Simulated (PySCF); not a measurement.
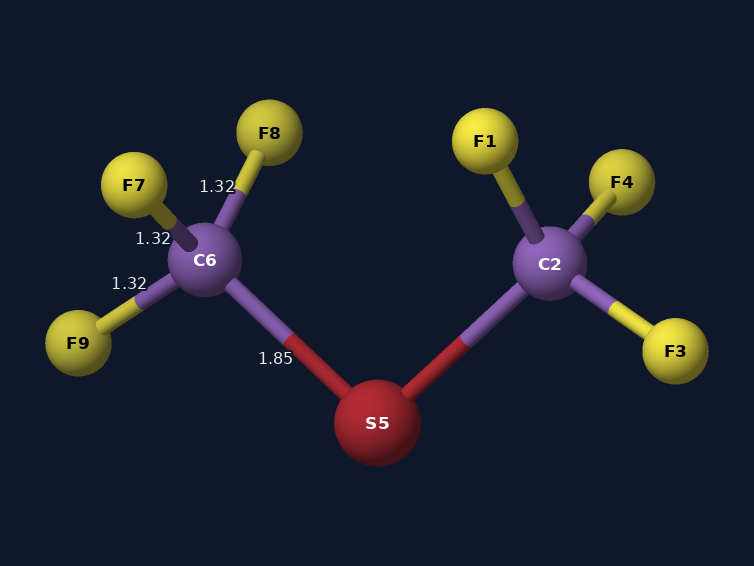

The numbers beside the sticks are distances in Å. Sticks don't show bond order. The geometry was computed by an optimisation with GFN2-xTB. No frequency run is at hand to confirm it as a minimum.

Question: Which of the marked bonds are single, double, triple or aromatic?

Answer: S5–C6 single; C6–F7 single; C6–F8 single; C6–F9 single.

Question: Write the SMILES.

Answer: FC(F)(F)SC(F)(F)F

Cost: the TDDFT PBE0/def2-SVPD run behind this (9 atoms in its input) needed 26 s of wall time on one thread (processor not recorded).
